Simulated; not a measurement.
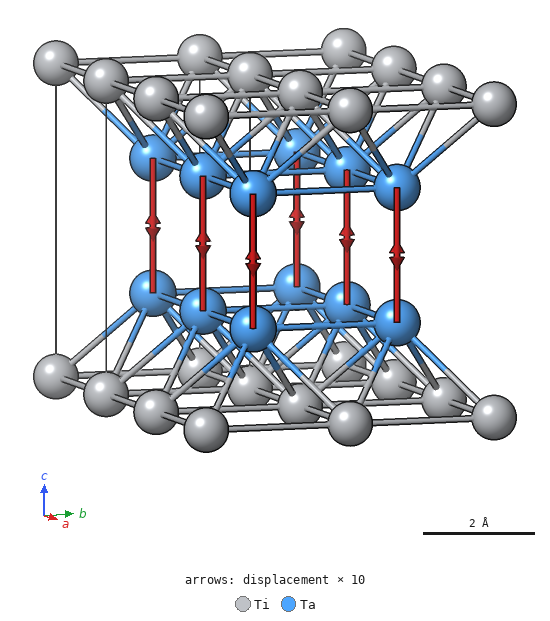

A relaxation of solid Ta2Ti (a generated structure, set up in P4/mmm) (coarse preliminary run). The starting structure is drawn; red arrows show the displacements (the part carried along by the change of the cell is left out), magnified 10 times.

Style: ball-and-stick. Shown: the cell of the calculation, repeated 3 × 2 × 1 with one cell outlined, slightly off an axis.

Computed with DFT PBE, scalar-relativistic, plane waves, PAW.

Input
```yaml
crystal:
  lattice:
    - [2.75971688, 0.0, 0.0]
    - [0.0, 2.75971688, 0.0]
    - [0.0, 0.0, 5.72100193]
  atoms:
    - { symbol: Ti, position: [0.0, 0.0, 0.0] }
    - { symbol: Ta, position: [0.5, 0.5, 0.28432271] }
    - { symbol: Ta, position: [0.5, 0.5, 0.71567729] }
basis:
  ecutwfc: 420
kpoints:
  mp_grid: { grid: [6, 6, 4] }
hamiltonian:
  xc: pbe
scf:
  occupations: { method: gaussian, width: 0.1 }
  lower_state_search: "off"
output:
  forces: true
  stress: true
  eigenvalues: true
relax:
  adjacent_minimum: "off"
  f_tol: 0.04
  max_steps: 70
  cell: { stress_tol: 0.4 }
```

Run as
```bash
dft run input.yaml --threads 1 --pin off --max-ram 2560MiB --backend cpu --events-out ev --progress --plain --runs-dir out
```

Atoms of which element are displaced furthest, and by how much?

Tantalum: up to 0.15 Å, against 0.00 Å for titanium.

What did the optimiser do to the structure, and how much energy did it gain?

The largest moves relative to the cell, 0.15 Å, are those of Ta2 and Ta3. Ta2 goes along +c. Ti stays in place. The volume changes by +29.6 %, with a = b 2.760 → 2.783 Å (+0.9 %), c 5.721 → 7.290 Å (+27.4 %). Near-neighbour distances that change, for instance: Ta2–Ta3 3.253 → 4.451 Å, Ti1–Ta2 2.540 → 2.971 Å, Ta2–Ta3 (another image) 2.468 → 2.839 Å, Ti1–Ti1 2.760 → 2.783 Å. The space group stays P4/mmm (No. 123). Over 10 accepted moves (13 points after the start) the energy falls by 3.009 eV per cell of the calculation. The largest force component goes from 1.4 to 0.0062 eV/Å. The pressure goes from 67.08 to 0.02 GPa. The line search rejected the trial step at point 10 of the run, counted from 0. The SCF was repeated twice at an unchanged geometry on a basis and grid sized afresh for the cell, which shifted the energy by 62.1 meV per cell of the calculation at most. The run took 32 s on 1 thread of Intel(R) Xeon(R) Processor @ 2.70GHz, with other jobs on the host, peak memory 0.39 GiB.

Limits of the set-up: the k-point mesh may be coarse for a cell with partly filled bands.
